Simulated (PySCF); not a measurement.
**[TlS2]−: forces at shaken geometries**

How stiff is [TlS2]−? Its atoms are displaced at random by several amounts. The structure is generated, not taken from experiment.

Program: PySCF 2.14.0. Level of theory: PBE, Tl def2-SVP with ECP60, S def2-SVP; scalar-relativistic core potentials, no spin–orbit coupling. These are calculated values, not measurements.

3 further runs of the same task are left out: 2 for a known fault of the program, 1 that didn't finish.

**1. Where the work starts**

3 atoms, charge -1, spin multiplicity 1.

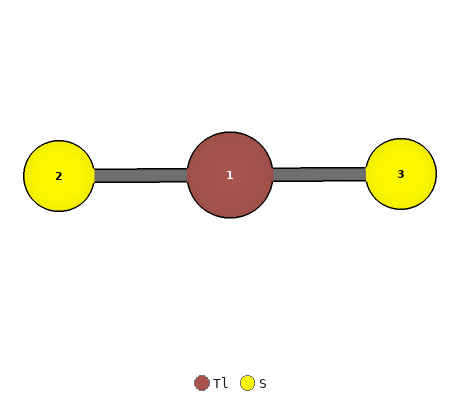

The geometry (thallium brown, sulfur yellow); atoms are numbered from 1 in the order of the file.

Geometry (Å):

```
Tl    0.0000    0.0000    0.0000
S     0.0000    0.0000    2.3367
S     0.0000    0.0000   -2.3367
```

Formal oxidation states: Tl +3. An earlier session relaxed this geometry at PBE, Tl def2-SVP with ECP60, S def2-SVP (singlet, point group D∞h).

Its energy there is -968.449314 Eh.

**2. Atoms moved at random, σ = 0.15 Å**

The input, run.py (the lines that set the calculation):

```python
mol = gto.M(atom='''
Tl     0.08217     0.04105    -0.26006
S     -0.11841     0.08221     2.50042
S      0.03623    -0.12327    -2.24035''',
    basis={'Tl': 'def2-SVP', 'S': 'def2-SVP'},
    ecp={'Tl': 'def2-SVP'},
    charge=-1, spin=0)
mf = dft.RKS(mol, xc='PBE')
mf.grids.atom_grid = (50, 194)
mf = mf.density_fit()  # fitting sets: Tl def2-universal-JKFIT, S def2-universal-JKFIT
mf.conv_tol = 1e-08; mf.max_cycle = 55
mf.kernel(dm0)  # dm0: the density of the relaxed state
```

Command:

```console
> OMP_NUM_THREADS=2 python run.py
```

Output:

```text
init E= -968.473030950433
  HOMO = -0.0302888126315912  LUMO = 0.0420124041050915  gap/eV = 1.96742
cycle= 1 E= -968.140431650637  delta_E= 0.333  |g|= 0.709  |ddm|= 1.21
  HOMO = 0.0675947713634858  LUMO = 0.134592607096569  gap/eV = 1.82310
cycle= 2 E= -963.508772566177  delta_E= 4.63  |g|= 2.35  |ddm|= 5.14
  HOMO = -0.0133601783844909  LUMO = 0.0737046549629366  gap/eV = 2.36915
cycle= 3 E= -968.233696806067  delta_E= -4.72  |g|= 0.563  |ddm|= 4.92
  HOMO = 0.038748113735024  LUMO = 0.0889711703801866  gap/eV = 1.36664
cycle= 4 E= -968.21972457438  delta_E= 0.014  |g|= 0.588  |ddm|= 1.64
  HOMO = 0.0289227193629198  LUMO = 0.0843273724178011  gap/eV = 1.50764
cycle= 5 E= -968.342253207532  delta_E= -0.123  |g|= 0.208  |ddm|= 0.589
  HOMO = 0.0187258345660595  LUMO = 0.0779125949001095  gap/eV = 1.61055
cycle= 6 E= -968.358203107047  delta_E= -0.0159  |g|= 0.0899  |ddm|= 0.187
  HOMO = 0.0181736836220982  LUMO = 0.0799897859607624  gap/eV = 1.68210
cycle= 7 E= -968.361241466564  delta_E= -0.00304  |g|= 0.0359  |ddm|= 0.094
  HOMO = 0.0142316479514587  LUMO = 0.0780253848855114  gap/eV = 1.73592
cycle= 8 E= -968.36183212807  delta_E= -0.000591  |g|= 0.00177  |ddm|= 0.0576
  HOMO = 0.0143416173024269  LUMO = 0.078034934093009  gap/eV = 1.73318
cycle= 9 E= -968.361833016866  delta_E= -8.89e-07  |g|= 0.00082  |ddm|= 0.00406
  HOMO = 0.0142786508074984  LUMO = 0.0780128986995845  gap/eV = 1.73430
cycle= 10 E= -968.361833269059  delta_E= -2.52e-07  |g|= 0.000287  |ddm|= 0.00179
  HOMO = 0.0143026008091197  LUMO = 0.0780224518187166  gap/eV = 1.73391
cycle= 11 E= -968.361833309844  delta_E= -4.08e-08  |g|= 1.81e-05  |ddm|= 0.000529
  HOMO = 0.0143009234553161  LUMO = 0.0780220323187795  gap/eV = 1.73394
cycle= 12 E= -968.361833309974  delta_E= -1.29e-10  |g|= 7.13e-06  |ddm|= 4.08e-05
  HOMO = 0.014303368978712  LUMO = 0.0780228701232903  gap/eV = 1.73390
Extra cycle  E= -968.361833309578  delta_E= 3.95e-10  |g|= 3.02e-05  |ddm|= 5.75e-05
converged SCF energy = -968.361833309578
```

Wall time 1.5 s (2 threads of Arm Neoverse V1, shared host).

Result: E = -968.361833 Eh (+2.380 eV from the relaxed state), HOMO 0.39 eV, LUMO 2.12 eV, Mulliken charge on Tl1 -0.07 e, largest force component 14.003 eV/Å. The highest filled level lies above zero; it isn't the detachment energy.

```
atom      Fx      Fy  Fz (eV/Å)
 Tl1  -0.083   0.869     14.003
  S2   0.263  -0.001     -2.830
  S3  -0.180  -0.867    -11.172
```

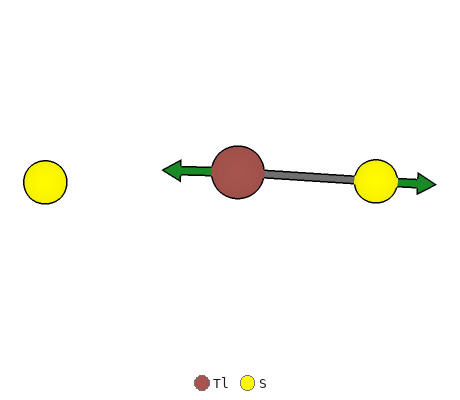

Forces as arrows, the longest for the largest force.

**3. Atoms moved at random, σ = 0.1 Å**

run.py (the lines that set the calculation): that of step 2 with these lines changed.

```diff
@@ -1,5 +1,5 @@
 mol = gto.M(atom='''
-Tl     0.08217     0.04105    -0.26006
-S     -0.11841     0.08221     2.50042
-S      0.03623    -0.12327    -2.24035''',
+Tl     0.05994    -0.09291     0.02762
+S     -0.01505     0.03294     2.36076
+S     -0.04489     0.05998    -2.38838''',
     basis={'Tl': 'def2-SVP', 'S': 'def2-SVP'},
```

Command:

```console
> OMP_NUM_THREADS=2 python run.py
```

Output:

```text
init E= -968.430441266495
  HOMO = -0.0241384277885759  LUMO = 0.0601232492855868  gap/eV = 2.29288
cycle= 1 E= -968.442522001466  delta_E= -0.0121  |g|= 0.0987  |ddm|= 0.321
  HOMO = 0.0113076594006997  LUMO = 0.0810784434849168  gap/eV = 1.89856
cycle= 2 E= -968.375555938324  delta_E= 0.067  |g|= 0.403  |ddm|= 0.696
  HOMO = -0.00938171338194503  LUMO = 0.0765723037073229  gap/eV = 2.33893
cycle= 3 E= -968.445930567838  delta_E= -0.0704  |g|= 0.0488  |ddm|= 0.578
  HOMO = -0.00805686358906361  LUMO = 0.0754576088824368  gap/eV = 2.27254
cycle= 4 E= -968.446744914658  delta_E= -0.000814  |g|= 0.0198  |ddm|= 0.102
  HOMO = -0.00971806945864327  LUMO = 0.0744147566414929  gap/eV = 2.28937
cycle= 5 E= -968.446884445364  delta_E= -0.00014  |g|= 0.00454  |ddm|= 0.0304
  HOMO = -0.00947000914818575  LUMO = 0.0746866595915034  gap/eV = 2.29002
cycle= 6 E= -968.446893067379  delta_E= -8.62e-06  |g|= 0.000709  |ddm|= 0.00772
  HOMO = -0.00950770713896119  LUMO = 0.0746686633728074  gap/eV = 2.29056
cycle= 7 E= -968.446893309071  delta_E= -2.42e-07  |g|= 6.65e-05  |ddm|= 0.00115
  HOMO = -0.00950472114724345  LUMO = 0.074671815429033  gap/eV = 2.29056
cycle= 8 E= -968.446893310743  delta_E= -1.67e-09  |g|= 1.47e-05  |ddm|= 0.000137
  HOMO = -0.0095086851355652  LUMO = 0.0746690442771067  gap/eV = 2.29059
Extra cycle  E= -968.446893310233  delta_E= 5.09e-10  |g|= 3.68e-05  |ddm|= 7.37e-05
converged SCF energy = -968.446893310233
```

Wall time 1.2 s (2 threads of Arm Neoverse V1, shared host).

Result: E = -968.446893 Eh (+0.066 eV from the relaxed state), HOMO -0.26 eV, LUMO 2.03 eV, Mulliken charge on Tl1 -0.05 e, largest force component 1.092 eV/Å. 

```
atom      Fx      Fy  Fz (eV/Å)
 Tl1  -0.153   0.235     -1.092
  S2   0.054  -0.085      0.053
  S3   0.098  -0.150      1.039
```

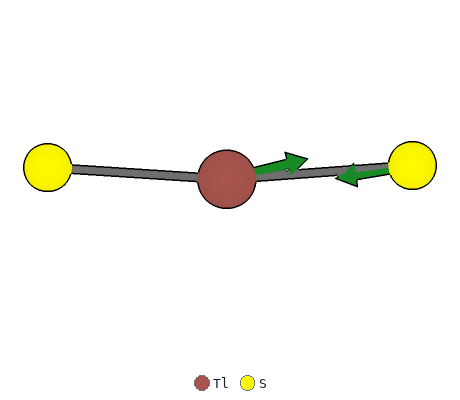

Forces as arrows, the longest for the largest force.

**4. Atoms moved at random, σ = 0.15 Å**

run.py (the lines that set the calculation): that of step 3 with these lines changed.

```diff
@@ -1,5 +1,5 @@
 mol = gto.M(atom='''
-Tl     0.05994    -0.09291     0.02762
-S     -0.01505     0.03294     2.36076
-S     -0.04489     0.05998    -2.38838''',
+Tl    -0.14603     0.02286     0.02704
+S      0.14039     0.05795     2.33133
+S      0.00564    -0.08080    -2.35837''',
     basis={'Tl': 'def2-SVP', 'S': 'def2-SVP'},
```

Command:

```console
> OMP_NUM_THREADS=2 python run.py
```

Output:

```text
init E= -968.43911460912
  HOMO = -0.0209267546567768  LUMO = 0.0662896851892838  gap/eV = 2.37328
cycle= 1 E= -968.445107987236  delta_E= -0.00599  |g|= 0.0684  |ddm|=  0.4
  HOMO = 0.00209891241957156  LUMO = 0.0820784184518455  gap/eV = 2.17635
cycle= 2 E= -968.419900824393  delta_E= 0.0252  |g|= 0.25  |ddm|= 0.451
  HOMO = -0.00885877869068421  LUMO = 0.0795204953948721  gap/eV = 2.40492
cycle= 3 E= -968.446734055927  delta_E= -0.0268  |g|= 0.0354  |ddm|= 0.376
  HOMO = -0.00839160495118469  LUMO = 0.0780351296214743  gap/eV = 2.35179
cycle= 4 E= -968.447165028098  delta_E= -0.000431  |g|= 0.0149  |ddm|= 0.0734
  HOMO = -0.00949644395763831  LUMO = 0.0774872686632055  gap/eV = 2.36695
cycle= 5 E= -968.447246008604  delta_E= -8.1e-05  |g|= 0.00296  |ddm|= 0.0241
  HOMO = -0.00932728631621904  LUMO = 0.0776486965709273  gap/eV = 2.36674
cycle= 6 E= -968.447249635902  delta_E= -3.63e-06  |g|= 0.000494  |ddm|= 0.00548
  HOMO = -0.00934867806393997  LUMO = 0.0776431138544498  gap/eV = 2.36717
cycle= 7 E= -968.44724974858  delta_E= -1.13e-07  |g|= 4.95e-05  |ddm|= 0.000805
  HOMO = -0.00934800134911259  LUMO = 0.0776433660082934  gap/eV = 2.36716
cycle= 8 E= -968.44724974948  delta_E= -9.01e-10  |g|= 1.29e-05  |ddm|= 0.000105
  HOMO = -0.00934985377928511  LUMO = 0.0776420466703949  gap/eV = 2.36717
Extra cycle  E= -968.447249748587  delta_E= 8.93e-10  |g|= 4.66e-05  |ddm|= 8.86e-05
converged SCF energy = -968.447249748587
```

Run time: 1.2 s. Hardware: 2 threads of Arm Neoverse V1, shared host.

Result: E = -968.447250 Eh (+0.056 eV from the relaxed state), HOMO -0.25 eV, LUMO 2.11 eV, Mulliken charge on Tl1 -0.05 e, largest force component 0.995 eV/Å. 

```
atom      Fx      Fy  Fz (eV/Å)
 Tl1   0.299  -0.080     -0.995
  S2  -0.112   0.029      0.293
  S3  -0.186   0.051      0.702
```

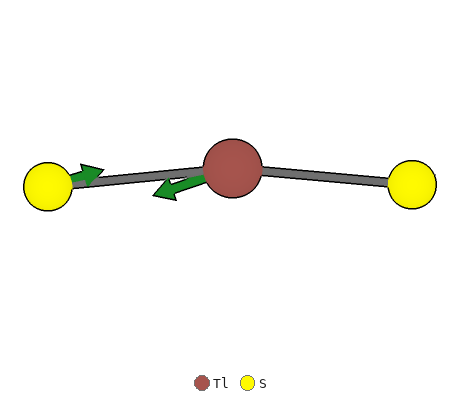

Forces as arrows, the longest for the largest force.

**5. The displacements side by side**

| σ (Å) | energy rise (eV) | harmonic estimate −½ F·u (eV) | largest force component (eV/Å) |
| --- | --- | --- | --- |
| 0.15 | 2.380 | 2.542 | 14.00 |
| 0.1 | 0.066 | 0.065 | 1.09 |
| 0.15 | 0.056 | 0.054 | 1.00 |

Every displacement raises the energy. For a harmonic well the rise equals −½ F·u; the two differ by at most 7 % here (a move with σ = 0.15 Å), from anharmonicity, the grid and the small forces left at the relaxed point. The bases are small and lack diffuse functions. Spin–orbit coupling is left out.
